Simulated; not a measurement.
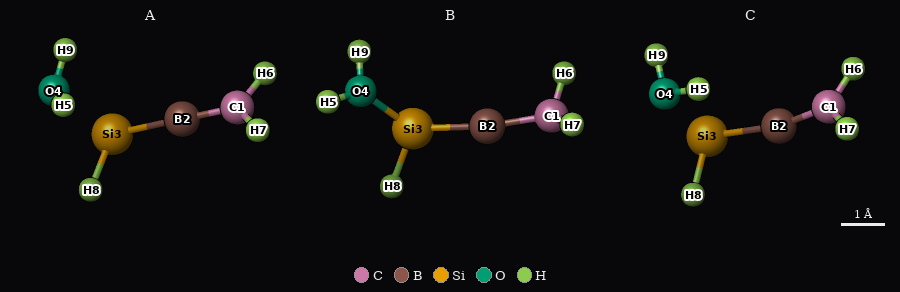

3 geometries from one relaxation of CH$_{5}$BOSi, in shuffled order. A ball-and-stick model, seen at a tilt.

It is one of the separated reactants of a reaction.

These are results of RKS PBE-D4/def2-SVP, not measurements. Set-up: force threshold 0.03 eV/Å; at most 250 steps.

Put them in the order of the run, from the start to the converged end.

B, A, C. They are steps 0, 6, 25, at +45.2 kcal/mol, +2.29 kcal/mol relative to the last. The energy falls by 45.2 kcal/mol in 20 accepted moves (25 points after the start). Largest force component: 5.9 eV/Å at the start, 0.01 eV/Å at the end. The line search rejected the trial steps at points 7, 13, 17, 20, 24 of the run. The forces were under the threshold at step 21, but the run went on from there. H5 moves most after the best rigid fit: 1.68 Å. By element the largest moves are H 1.68 Å, Si 0.78 Å, C 0.61 Å, B 0.48 Å, O 0.18 Å. Near-neighbour distances that change, for instance: Si3–O4 1.660 → 2.128 Å, C1–B2 1.522 → 1.416 Å, B2–Si3 1.865 → 1.957 Å, Si3–H8 1.481 → 1.530 Å. Bond angles that change, for instance: B2–Si3–H8 115.2° → 95.5°, C1–B2–Si3 158.6° → 168.5°, B2–C1–H6 113.7° → 122.5°.

Cost: the run behind this (9 atoms in its input) took 26 s of wall time on 2 threads of Intel Xeon Platinum 8488C. The command was `dft run in.yaml --threads 2 --pin off --events-out ev --progress --plain --max-ram 4352MiB`. The host was shared, so the time is rough. The program was a development build.
